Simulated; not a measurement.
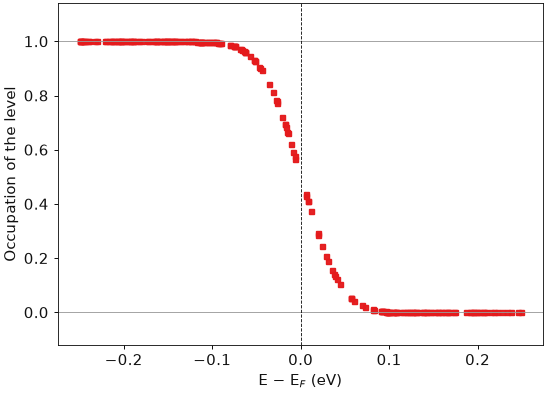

Occupations of the one-electron levels of the k mesh against their energy, from a run on CmB2, space group Cmmm (No. 65), 6 atoms in the cell, with the program.

Q: Name the smearing function and its width.

A: Gaussian smearing with a width of 0.05 eV. The occupations stay between 0 and 1 and die off fast, as an error function; the slope at the Fermi level is 1/(√π × width).

The run behind this took 61 s of wall time on 2 threads of Intel Xeon Platinum 8259CL (Skylake/Cascade Lake). Shared host; development build.
